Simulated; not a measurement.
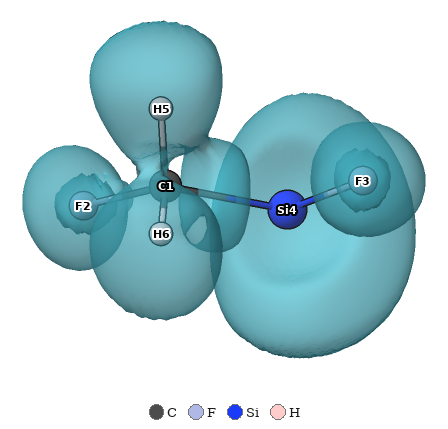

CH$_{2}$F$_{2}$Si (SMILES FC[Si]F). Isosurface of the ELF at 0.75 (cyan), seen from one side. Core shells and regions of very low density are left out.

Geometry: B3LYP/6-31G*.

All numbers below come from an electronic-structure code, isolated molecule in a Gaussian basis; Kohn-Sham density functional theory, functional PBE0.

```yaml
atoms:
  - { symbol: C, position_ang: [0.2842, -0.1182, -0.5849] }
  - { symbol: F, position_ang: [1.0061, -0.7544, -1.6010] }
  - { symbol: F, position_ang: [-1.2509, -0.3833, 1.5759] }
  - { symbol: Si, position_ang: [-0.5325, -1.4457, 0.5644] }
  - { symbol: H, position_ang: [0.9664, 0.5388, -0.0201] }
  - { symbol: H, position_ang: [-0.4735, 0.5389, -1.0432] }
```

Q: Where are the electrons localised?

A: The ELF exceeds this value in one region on F in which the atom's valence shell and bonds are merged, one lobe on Si, pointing away from the bonds (lone pairs), one region wrapped around F (its lone pairs, merged into a ring or cap) and one joined region spread over several atoms (C, H), in which their bonds and any lone pairs are merged. Profiles from the grid: C–F (1.40 Å): the ELF peaks at about 0.80 between the atoms; a shared but strongly polarised pair. Si–F (1.63 Å): the ELF peaks at about 0.85 in the valence shell of F, 0.6 Å from its nucleus, and is about 0.50 at the midpoint.

Time and hardware: the run behind this (6 atoms in its input) needed 6 s of wall time on one thread of Arm Neoverse V1. Launch command: `dft run input.yaml --threads 1 --pin off --max-ram 2610MiB --events-out events.jsonl --progress --plain --runs-dir runs`. The host was shared, so the time is rough. The program was a development build.
